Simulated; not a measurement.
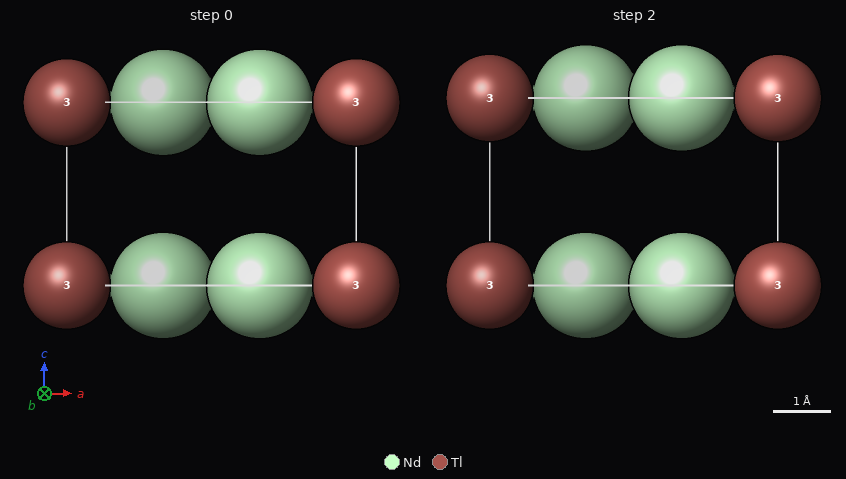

The structure of a crystal of Nd2Tl (a generated structure, set up in P6/mmm) (coarse preliminary run) before (left) and after (right) a relaxation, at one scale.

The picture is a spheres-only view of the cell of the calculation, seen along the b axis.

The calculation used DFT PBE, scalar-relativistic, plane waves, PAW; 4f electrons in the core of a trivalent norm-conserving potential.

Input
```yaml
crystal:
  lattice:
    - [5.8979770983, 0.0, 0.0]
    - [-2.9489885492, 5.1077979981, 0.0]
    - [0.0, 0.0, 3.2295103877]
  atoms:
    - { symbol: Nd, position: [0.3333333333, 0.6666666667, 0.0] }
    - { symbol: Nd, position: [0.6666666667, 0.3333333333, 0.0] }
    - { symbol: Tl, position: [0.0, 0.0, 0.0] }
basis:
  ecutwfc: 660
kpoints:
  mp_grid: { grid: [3, 3, 6] }
hamiltonian:
  xc: pbe
  pseudopotentials:
    kind: paw
    paw: { Nd: "pseudopotentials/pbe/nc/lanthanide_3plus/Nd.nc.paw" }
scf:
  occupations: { method: gaussian, width: 0.1 }
  lower_state_search: "off"
output:
  forces: true
  stress: true
  eigenvalues: true
relax:
  adjacent_minimum: "off"
  f_tol: 0.04
  max_steps: 70
  cell: { stress_tol: 0.4 }
```

Launched with:
```bash
dft run input.yaml --threads 1 --pin off --max-ram 2560MiB --backend cpu --events-out ev --progress --plain --runs-dir out
```

> Describe what moved and what it gained.

No atom moves by more than 0.005 Å relative to the cell. The drawn cell changes as follows: a = b 5.898 → 5.868 Å (−0.5 %), c 3.230 → 3.307 Å (+2.4 %); the volume changes by +1.4 %. Among the contacts that change: Nd1–Nd1 3.230 → 3.307 Å, Tl3–Tl3 3.230 → 3.307 Å, Nd1–Tl3 3.405 → 3.388 Å, Nd1–Nd2 3.405 → 3.388 Å. The space group stays P6/mmm (No. 191). The energy falls by 5.9 meV per atom in 1 accepted move (2 points after the start). All forces vanish by symmetry, so only the cell relaxes. The pressure goes from 0.38 to −0.03 GPa. The SCF was repeated once at an unchanged geometry on a basis and grid sized afresh for the cell, which shifted the energy by less than 0.05 meV per atom at most. Cost: 8.9 s on 1 thread of Arm Neoverse V1 (shared host), peak memory 0.38 GiB.
